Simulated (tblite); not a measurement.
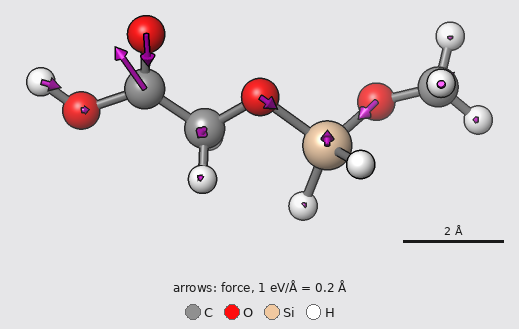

Starting geometry of C3H8O4Si with the computed forces as purple arrows. Style: ball-and-stick. Shown face on.

Theory: GFN2-xTB geometry optimisation, gas phase (tblite). 

Is this structure relaxed? If not, where do the atoms go?

It isn't relaxed: the largest force vector, on a C atom, is 5.82 eV/Å. The final displacements have little in common with the starting forces (cosine between the two patterns 0.20). The largest move after the best rigid fit is that of an H atom, 2.39 Å. Largest moves by element: H 2.39 Å, O 2.11 Å, C 1.08 Å, Si 0.73 Å. Near-neighbour distances that change, for instance: O–Si 4.357 → 2.648 Å, O–Si 1.717 → 1.622 Å, C–O 1.408 → 1.333 Å, C–O 1.258 → 1.199 Å. Bond angles that change, for instance: Si–O–C 108.0° → 129.5°, O–Si–O 107.2° → 95.1°, C–O–Si 114.8° → 124.9°. Among other motions, groups turn about C–O by about 175°, O–Si by about 65°, O–Si by about 60°. The energy falls by 36.4 kcal/mol in 210 geometry steps. The run took 1.2 s on 1 thread of Arm Neoverse V2 (shared host).
